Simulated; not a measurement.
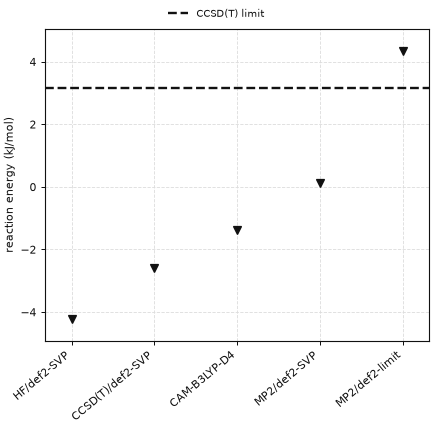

Electronic reaction energy of CH₅AlBrGa ([CH3][Al]([GaH2])[Br]) + HCl (Cl) → CH₅AlClGa ([CH3][Al]([Cl])[GaH2]) + HBr (Br) (SMILES in brackets) at several levels (functionals in def2-TZVPP unless a basis is named), isolated molecules at PBE0-D4 triple-zeta geometries, minima by their frequencies, no zero-point or thermal terms. The line is frozen-core CCSD(T) at the basis limit (MP2 extrapolated from triple and quadruple zeta, plus CCSD(T) less MP2 in a smaller set). The distance of HF/def2-SVP, CCSD(T)/def2-SVP and MP2/def2-SVP to the limit includes basis error.

What range do the values span, the line included?

Answer. From −4.2 kJ/mol (HF/def2-SVP) to 4.3 kJ/mol (MP2/def2-limit).

Give the values.

Answer.
```tsv
level	kJ/mol	less CCSD(T) limit
HF/def2-SVP	−4.2	−7.4
CCSD(T)/def2-SVP	−2.6	−5.8
CAM-B3LYP-D4	−1.4	−4.5
MP2/def2-SVP	0.1	−3.0
MP2/def2-limit	4.3	1.2
CCSD(T) limit	3.2	0.0
```

Caveats: no scalar relativity up to krypton; outer-core shells are correlated without core-valence functions, which makes the correlated values less sure.
